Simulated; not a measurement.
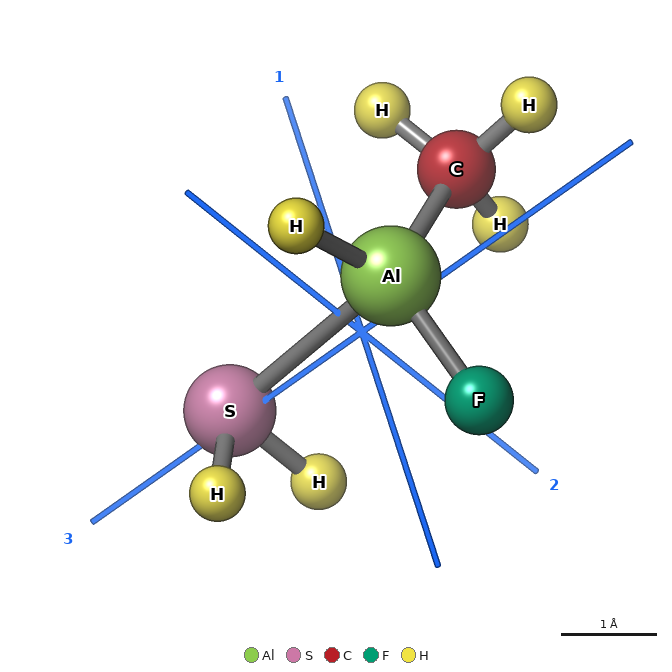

The three principal axes of inertia are drawn and numbered. Atoms fade into the background with distance from the viewer. The computed structure is the end point of a PBE0-D4/def2-TZVP optimisation. Masses are those of the most abundant isotopes; constants are for the rigid equilibrium geometry.

Q: Which line is the a axis (least moment of inertia), which b and which c?

A: a is line 3, b is line 1, c is line 2; the moments are 104, 189, 255 u Å².

Q: What kind of rotor is it, and what are its rotational constants in MHz?

A: An asymmetric top (C1): A = 4872, B = 2673, C = 1980 MHz. Ray's parameter κ is −0.52, nearer the prolate limit.

Timing: a run of the PBE0-D4/def2-TZVP calculation behind this (10 atoms in its input) took 97 s (wall time) on 4 threads of Arm Neoverse V2. The host was shared, and the program was a development build.
